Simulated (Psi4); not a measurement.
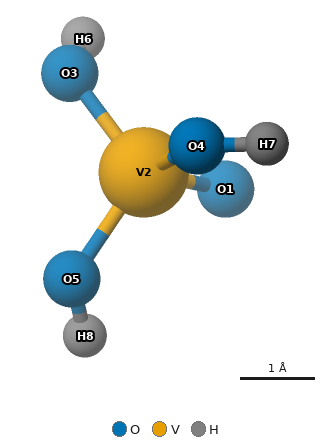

Fig. 1: The structure as given in the input (ball-and-stick view, seen at a tilt; atoms are numbered from 1 in the order of the input). Sticks mark near contacts. Bond lengths as drawn: H–O 0.96 Å and O–V 1.56 to 1.76 Å.

# Run report: VH3O4, single-point calculation

- system: VH3O4, SMILES [O]=[V]([OH])([OH])[OH]
- method: MP2/def2-QZVPP, RHF (Psi4 1.11)

The geometry was optimised with PBE0/def2-TZVP.

Input file (job.py):
```python
import psi4

psi4.set_memory(3300000000)
psi4.set_num_threads(2)
psi4.core.set_output_file('run.log', False)

with open('h3o4v.xyz') as f:
    atoms = ''.join(f.readlines()[2:])
molecule = psi4.geometry('0 1\n' + atoms + 'symmetry c1')

psi4.set_options(dict(reference='rhf', scf_type='df', num_frozen_docc=9))

E = psi4.energy('mp2/def2-QZVPP', molecule=molecule)
print('E =', round(E, 9))
```

File h3o4v.xyz:
```
8
H3O4V
O     -1.428123     0.381396     0.823835
V     -0.116514     0.013807     0.070762
O      1.251628     0.157038     1.175937
O      0.107284     1.112500    -1.290863
O     -0.227566    -1.643309    -0.524238
H      1.126819     0.428916     2.088953
H     -0.528885     1.806513    -1.482510
H     -1.004710    -2.182845    -0.357299
```

Command:
```bash
python job.py
```

Log:
```
=> Loading Basis Set <=

    Name: DEF2-QZVPP
    Role: ORBITAL
    Keyword: BASIS

         ---------------------------------------------------------
                                   SCF
                              RHF Reference
                        2 Threads,   3147 MiB Core
         ---------------------------------------------------------

  ==> Geometry <==

    Molecular point group: c1
    Full point group: C1

    Geometry (in Angstrom), charge = 0, multiplicity = 1:

       Center              X                  Y                   Z               Mass
    ------------   -----------------  -----------------  -----------------  -----------------
         O           -1.334076033991     0.373949102364     0.766099055094    15.994914619570
         V           -0.022467033991     0.006360102364     0.013026055094    50.943957040000
         O            1.345674966009     0.149591102364     1.118201055094    15.994914619570
         O            0.201330966009     1.105053102364    -1.348598944906    15.994914619570
         O           -0.133519033991    -1.650755897636    -0.581973944906    15.994914619570
         H            1.220865966009     0.421469102364     2.031217055094     1.007825032230
         H           -0.434838033991     1.799066102364    -1.540245944906     1.007825032230
         H           -0.910663033991    -2.190291897636    -0.415034944906     1.007825032230

  Running in c1 symmetry.

  Rotational constants: A =      0.12944  B =      0.12924  C =      0.11209 [cm^-1]
  Rotational constants: A =   3880.43027  B =   3874.41004  C =   3360.37463 [MHz]
  Nuclear repulsion =  341.113493692750581

  Charge       = 0
  Multiplicity = 1
  Electrons    = 58
  Nalpha       = 29
  Nbeta        = 29

  ==> Algorithm <==

  SCF Algorithm Type is DF.
  DIIS enabled.
  MOM disabled.
  Fractional occupation disabled.
  Guess Type is SAD.
  Energy threshold   = 1.00e-08
  Density threshold  = 1.00e-08
  Integral threshold = 1.00e-12

  ==> Primary Basis <==

  Basis Set: DEF2-QZVPP
    Blend: DEF2-QZVPP
    Number of shells: 125
    Number of basis functions: 411
    Number of Cartesian functions: 512
    Spherical Harmonics?: true
    Max angular momentum: 4

   => Loading Basis Set <=

    Name: (DEF2-QZVPP AUX)
    Role: JKFIT
    Keyword: DF_BASIS_SCF

  ==> Integral Setup <==

  DFHelper Memory: AOs need 0.776 GiB; user supplied 2.305 GiB.
  SCF_SUBTYPE=INCORE selected. In-core MEM_DF algorithm will be used.
  Using in-core AOs.

  ==> MemDFJK: Density-Fitted J/K Matrices <==

    J tasked:                   Yes
    K tasked:                   Yes
    wK tasked:                   No
    Memory [MiB]:              2360
    Algorithm:                 Core
    Schwarz Cutoff:           1E-12
    Mask sparsity (%):       8.4560
    Fitting Condition:        1E-10

   => Auxiliary Basis Set <=

  Basis Set: (DEF2-QZVPP AUX)
    Blend: DEF2-UNIVERSAL-JKFIT
    Number of shells: 176
    Number of basis functions: 626
    Number of Cartesian functions: 809
    Spherical Harmonics?: true
    Max angular momentum: 6

  Minimum eigenvalue in the overlap matrix is 1.5795599105E-04.
  Reciprocal condition number of the overlap matrix is 2.0715332226E-05.
    Using symmetric orthogonalization.

  ==> Pre-Iterations <==

  SCF Guess: Superposition of Atomic Densities via on-the-fly atomic UHF (no occupation information).

   -------------------------
    Irrep   Nso     Nmo
   -------------------------
     A        411     411
   -------------------------
    Total     411     411
   -------------------------

  ==> Iterations <==

                           Total Energy        Delta E     RMS |[F,P]|

   @DF-RHF iter SAD: -1241.83590973371338   -1.24184e+03   0.00000e+00
   @DF-RHF iter   1: -1243.68927826879121   -1.85337e+00   3.17200e-03 ADIIS/DIIS
   @DF-RHF iter   2: -1241.68871475598212    2.00056e+00   7.83614e-03 ADIIS/DIIS
   @DF-RHF iter   3: -1244.24069700824771   -2.55198e+00   8.23854e-04 ADIIS/DIIS
   @DF-RHF iter   4: -1244.27271063183343   -3.20136e-02   2.83774e-04 ADIIS/DIIS
   @DF-RHF iter   5: -1244.27736049213036   -4.64986e-03   8.38437e-05 DIIS
   @DF-RHF iter   6: -1244.27798412744733   -6.23635e-04   2.68571e-05 DIIS
   @DF-RHF iter   7: -1244.27819096105600   -2.06834e-04   1.34228e-05 DIIS
   @DF-RHF iter   8: -1244.27828360421654   -9.26432e-05   6.81016e-06 DIIS
   @DF-RHF iter   9: -1244.27831506075518   -3.14565e-05   2.54082e-06 DIIS
   @DF-RHF iter  10: -1244.27831882813780   -3.76738e-06   1.18231e-06 DIIS
   @DF-RHF iter  11: -1244.27831941010686   -5.81969e-07   3.60117e-07 DIIS
   @DF-RHF iter  12: -1244.27831946560036   -5.54935e-08   1.45706e-07 DIIS
   @DF-RHF iter  13: -1244.27831947290861   -7.30824e-09   6.49901e-08 DIIS
   @DF-RHF iter  14: -1244.27831947365053   -7.41920e-10   2.18149e-08 DIIS
   @DF-RHF iter  15: -1244.27831947375830   -1.07775e-10   1.24292e-08 DIIS
   @DF-RHF iter  16: -1244.27831947378786   -2.95586e-11   4.07885e-09 DIIS
  Energy and wave function converged.

  ==> Post-Iterations <==

    Orbital Energies [Eh]
    ---------------------

    Doubly Occupied:

       1A   -201.765667     2A    -24.194022     3A    -20.607720
       4A    -20.578824     5A    -20.578712     6A    -20.578680
       7A    -20.336931     8A    -20.336928     9A    -20.335318
      10A     -3.418428    11A     -2.262875    12A     -2.242388
      13A     -2.242371    14A     -1.337661    15A     -1.325984
      16A     -1.325878    17A     -1.264187    18A     -0.709845
      19A     -0.709655    20A     -0.702083    21A     -0.611898
      22A     -0.581220    23A     -0.581141    24A     -0.543793
      25A     -0.543532    26A     -0.536663    27A     -0.525046
      28A     -0.524760    29A     -0.497820

    Virtual:

      30A      0.043560    31A      0.050754    32A      0.050850
      33A      0.066686    34A      0.070582    35A      0.070624
      36A      0.106452    37A      0.106537    38A      0.113461
      39A      0.159364    40A      0.159488    41A      0.166619
      42A      0.174833    43A      0.174941    44A      0.192400
      45A      0.212533    46A      0.212868    47A      0.224705
      48A      0.243893    49A      0.265153    50A      0.265368
      51A      0.398389    52A      0.413055    53A      0.413221
      54A      0.452570    55A      0.471768    56A      0.471898
      57A      0.487463    58A      0.499545    59A      0.519638
      60A      0.519780    61A      0.530072    62A      0.542343
      63A      0.542573    64A      0.558571    65A      0.558697
      66A      0.567443    67A      0.571589    68A      0.571785
      69A      0.590668    70A      0.597882    71A      0.598048
      72A      0.617117    73A      0.617721    74A      0.654903
      75A      0.766667    76A      0.853143    77A      0.854127
      78A      0.863681    79A      0.926905    80A      0.927093
      81A      1.050540    82A      1.055058    83A      1.055209
      84A      1.090183    85A      1.090864    86A      1.104025
      87A      1.124611    88A      1.176072    89A      1.176172
      90A      1.199793    91A      1.224229    92A      1.224453
      93A      1.235780    94A      1.269680    95A      1.269939
      96A      1.275220    97A      1.295638    98A      1.296493
      99A      1.306772   100A      1.394897   101A      1.434305
     102A      1.453811   103A      1.454091   104A      1.483541
     105A      1.484149   106A      1.492200   107A      1.541430
     108A      1.542082   109A      1.594962   110A      1.607202
     111A      1.607998   112A      1.610462   113A      1.631068
     114A      1.631948   115A      1.696473   116A      1.696883
     117A      1.730226   118A      1.730638   119A      1.731108
     120A      1.753149   121A      1.753499   122A      1.771355
     123A      1.818347   124A      1.834139   125A      1.953520
     126A      1.954170   127A      2.091797   128A      2.095676
     129A      2.124041   130A      2.124253   131A      2.165999
     132A      2.223595   133A      2.243556   134A      2.243997
     135A      2.333495   136A      2.334081   137A      2.335651
     138A      2.404706   139A      2.438328   140A      2.438605
     141A      2.510997   142A      2.520856   143A      2.560716
     144A      2.581814   145A      2.581872   146A      2.609592
     147A      2.610103   148A      2.676874   149A      2.677455
     150A      2.688284   151A      2.689719   152A      2.753610
     153A      2.754212   154A      2.759671   155A      2.790469
     156A      2.843768   157A      2.873769   158A      2.875216
     159A      2.893951   160A      2.900529   161A      2.901057
     162A      2.916327   163A      2.933060   164A      3.002202
     165A      3.022143   166A      3.022504   167A      3.061743
     168A      3.062680   169A      3.124879   170A      3.217680
     171A      3.218672   172A      3.291608   173A      3.296493
     174A      3.297048   175A      3.369778   176A      3.421058
     177A      3.421158   178A      3.466838   179A      3.471823
     180A      3.582890   181A      3.701353   182A      3.726986
     183A      3.727106   184A      3.735130   185A      3.824076
     186A      3.863969   187A      3.865714   188A      3.894073
     189A      3.895233   190A      3.919560   191A      3.979163
     192A      3.981256   193A      4.148913   194A      4.149182
     195A      4.186854   196A      4.210151   197A      4.211401
     198A      4.289392   199A      4.291262   200A      4.317139
     201A      4.369638   202A      4.371812   203A      4.413816
     204A      4.441723   205A      4.443000   206A      4.504081
     207A      4.504225   208A      4.527178   209A      4.554369
     210A      4.554716   211A      4.630274   212A      4.654736
     213A      4.730631   214A      4.731278   215A      4.731865
     216A      4.766654   217A      4.766902   218A      4.777657
     219A      4.805986   220A      4.807155   221A      4.821658
     222A      4.852321   223A      4.853176   224A      4.873119
     225A      4.994872   226A      4.998541   227A      5.043689
     228A      5.044489   229A      5.062830   230A      5.193715
     231A      5.194399   232A      5.216005   233A      5.308430
     234A      5.311093   235A      5.567822   236A      5.670886
     237A      5.732387   238A      5.733188   239A      5.806790
     240A      5.807652   241A      5.959535   242A      5.959751
     243A      5.989390   244A      6.122516   245A      6.123796
     246A      6.124084   247A      6.147892   248A      6.149921
     249A      6.150186   250A      6.293358   251A      6.293920
     252A      6.437236   253A      6.547507   254A      6.926553
     255A      6.927479   256A      6.957356   257A      6.970839
     258A      6.978734   259A      6.979090   260A      7.565053
     261A      7.565077   262A      7.574225   263A      7.617621
     264A      7.617995   265A      7.626949   266A      7.687537
     267A      7.687861   268A      7.718275   269A      7.819107
     270A      7.831295   271A      7.831608   272A      8.066660
     273A      8.070799   274A      8.071457   275A      8.112233
     276A      8.123099   277A      8.162705   278A      8.162987
     279A      8.189692   280A      8.190124   281A      8.190487
     282A      8.220751   283A      8.221374   284A      8.285273
     285A      8.286325   286A      8.324852   287A      8.329697
     288A      8.353047   289A      8.393029   290A      8.393483
     291A      8.502658   292A      8.503741   293A      8.678350
     294A      8.793897   295A      8.850285   296A      8.851291
     297A      8.943960   298A      8.982445   299A      8.982967
     300A      9.009017   301A      9.010060   302A      9.046401
     303A      9.124890   304A      9.142272   305A      9.142957
     306A      9.212377   307A      9.249767   308A      9.252545
     309A      9.348238   310A      9.348261   311A      9.361091
     312A      9.403787   313A      9.404162   314A      9.404240
     315A      9.444488   316A      9.498475   317A      9.499254
     318A      9.514034   319A      9.520369   320A      9.520451
     321A      9.562544   322A      9.655773   323A      9.656141
     324A      9.800345   325A      9.800471   326A      9.860270
     327A     10.027059   328A     10.080421   329A     10.080708
     330A     10.383302   331A     10.667735   332A     10.668158
     333A     10.668475   334A     10.696263   335A     10.717825
     336A     10.718373   337A     10.936471   338A     10.937306
     339A     10.955928   340A     11.329773   341A     11.338060
     342A     11.338355   343A     11.465403   344A     11.465944
     345A     11.512884   346A     11.514470   347A     11.586852
     348A     11.689358   349A     11.689974   350A     11.718631
     351A     11.719214   352A     11.722732   353A     11.733743
     354A     11.785866   355A     11.786761   356A     11.793645
     357A     11.858447   358A     11.859014   359A     12.029715
     360A     12.029927   361A     12.157945   362A     12.171963
     363A     12.203098   364A     12.203437   365A     12.321096
     366A     12.356816   367A     12.357784   368A     12.434601
     369A     12.437028   370A     12.445229   371A     12.590099
     372A     12.590606   373A     12.652626   374A     12.705923
     375A     12.706152   376A     12.836073   377A     12.912046
     378A     12.912574   379A     12.934289   380A     12.935475
     381A     12.935973   382A     12.975348   383A     12.976577
     384A     13.071524   385A     13.142944   386A     13.143627
     387A     13.350118   388A     14.310743   389A     14.403990
     390A     14.445492   391A     14.446142   392A     14.546043
     393A     14.546462   394A     14.551072   395A     14.580387
     396A     14.580926   397A     14.665009   398A     17.234771
     399A     17.235467   400A     17.255552   401A     27.644389
     402A     48.916009   403A     49.278374   404A     49.279402
     405A     49.317211   406A     91.011344   407A    255.989468
     408A    256.377553   409A    256.378737   410A    256.427767
     411A    572.012278

    Final Occupation by Irrep:
              A
    DOCC [    29 ]
    NA   [    29 ]
    NB   [    29 ]

  @DF-RHF Final Energy: -1244.27831947378786

   => Energetics <=

    Nuclear Repulsion Energy =            341.1134936927505805
    One-Electron Energy =               -2387.1835499092044302
    Two-Electron Energy =                 801.7917367426659894
    Total Energy =                      -1244.2783194737878603

Computation Completed

Properties will be evaluated at   0.000000,   0.000000,   0.000000 [a0]

Properties computed using the SCF density matrix

 Multipole Moments:

 ------------------------------------------------------------------------------------
     Multipole            Electronic (a.u.)      Nuclear  (a.u.)        Total (a.u.)
 ------------------------------------------------------------------------------------

 L = 1.  Multiply by 2.5417464519 to convert [e a0] to [Debye]
 Dipole X            :         -0.5445160           -0.0115084           -0.5560244
 Dipole Y            :          0.1547135           -0.0014647            0.1532488
 Dipole Z            :          0.3111691            0.0101161            0.3212852
 Magnitude           :                                                    0.6602064

 ------------------------------------------------------------------------------------

	total time  =         42 seconds =       0.70 minutes

  //>>>>>>>>>>>>>>>>>>>>>>>>>>>>>>>>>>>//
  //               DFMP2               //
  //<<<<<<<<<<<<<<<<<<<<<<<<<<<<<<<<<<<//

   => Loading Basis Set <=

    Name: (DEF2-QZVPP AUX)
    Role: RIFIT
    Keyword: DF_BASIS_MP2

	 --------------------------------------------------------
	                          DF-MP2
	      2nd-Order Density-Fitted Moller-Plesset Theory
	              RMP2 Wavefunction,   2 Threads

	 --------------------------------------------------------

   => Auxiliary Basis Set <=

  Basis Set: (DEF2-QZVPP AUX)
    Blend: DEF2-QZVPP-RI
    Number of shells: 241
    Number of basis functions: 1041
    Number of Cartesian functions: 1443
    Spherical Harmonics?: true
    Max angular momentum: 6

	 --------------------------------------------------------
	                 NBF =   411, NAUX =  1041
	 --------------------------------------------------------
	   CLASS    FOCC     OCC    AOCC    AVIR     VIR    FVIR
	   PAIRS       9      29      20     382     382       0
	 --------------------------------------------------------

	-----------------------------------------------------------
	 ==================> DF-MP2 Energies <====================
	-----------------------------------------------------------
	 Reference Energy          =   -1244.2783194737878603 [Eh]
	 Singles Energy            =      -0.0000000000000000 [Eh]
	 Same-Spin Energy          =      -0.4889205011225666 [Eh]
	 Opposite-Spin Energy      =      -1.2482919883159311 [Eh]
	 Correlation Energy        =      -1.7372124894384977 [Eh]
	 Total Energy              =   -1246.0155319632262945 [Eh]
	-----------------------------------------------------------
	 ================> DF-SCS-MP2 Energies <==================
	-----------------------------------------------------------
	 SCS Same-Spin Scale       =       0.3333333333333333 [-]
	 SCS Opposite-Spin Scale   =       1.2000000000000000 [-]
	 SCS Same-Spin Energy      =      -0.1629735003741888 [Eh]
	 SCS Opposite-Spin Energy  =      -1.4979503859791172 [Eh]
	 SCS Correlation Energy    =      -1.6609238863533060 [Eh]
	 SCS Total Energy          =   -1245.9392433601410630 [Eh]
	-----------------------------------------------------------

	total time  =         19 seconds =       0.32 minutes
```

Standard output:
```
E = -1246.015531963
```

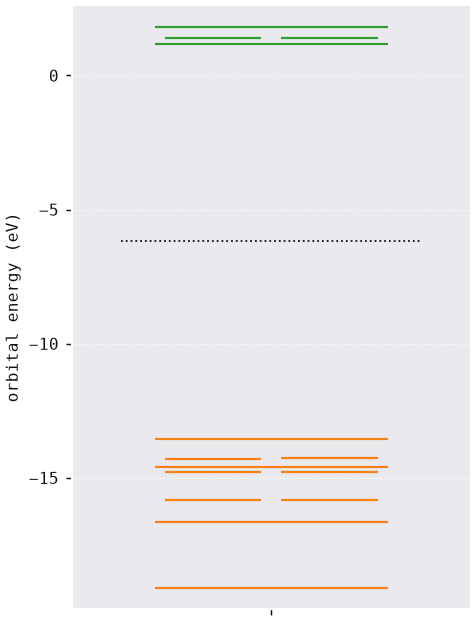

Fig. 2: Orbital energies near the frontier (SCF reference); the dotted line parts filled from empty levels, and levels within 0.02 eV of each other stand side by side. Highest filled −13.55 eV, lowest empty 1.19 eV, 14.74 eV apart.

Key numbers:

```csv
quantity,value
outcome,converged
total energy,−1246.015532 hartree
SCF energy,−1244.278319 hartree
MP2 energy,−1246.015532 hartree
correlation energy,−1.737212 hartree
basis functions,411
HOMO of the SCF reference,−13.55 eV
LUMO of the SCF reference,1.19 eV
hardware,"2 threads of AMD EPYC (Zen 3), 189 GiB of memory available, shared host"
wall time,65 s (CPU time 1.9 min)
peak memory,1.8 GiB
```
